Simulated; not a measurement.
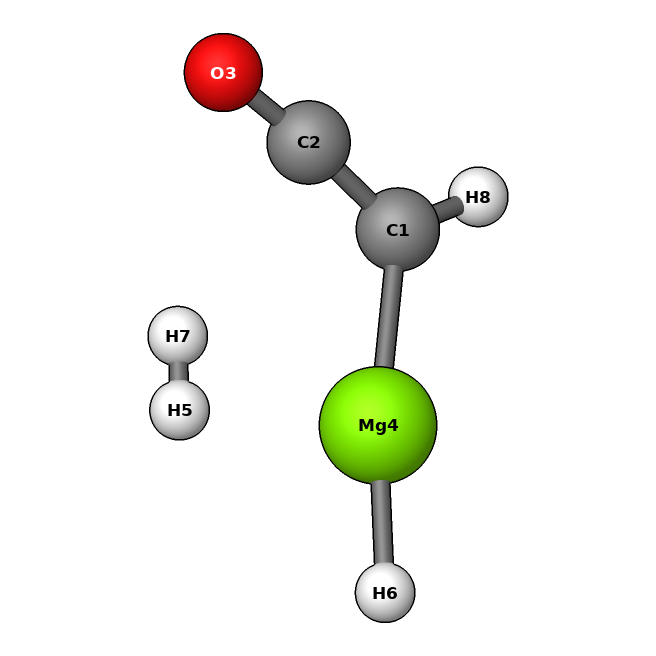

The questions are on Mulliken charges. The computed structure is the end point of a PBE0-D4/def2-TZVP optimisation. No frequency run is at hand to confirm it as a minimum. Method: RKS PBE0-D4/def2-TZVP.

Question: Which atom carries the highest charge (most positive or least negative)?

Answer: Mg4 (0.45 e).

Question: And the lowest?

Answer: C1 (−0.52 e).

Give the Mulliken charges atom by atom.

```csv
atom,value (e)
C1,−0.52
C2,0.15
O3,−0.22
Mg4,0.45
H5,0.03
H6,−0.13
H7,0.04
H8,0.18
```

Mulliken values depend strongly on the basis set and can even reverse the polarity of a bond.

Time and hardware: the PBE0-D4/def2-TZVP run behind this (8 atoms in its input) took 30 s (wall time) on 2 threads of Arm Neoverse V1. The host was shared with other jobs. The program was a development build.
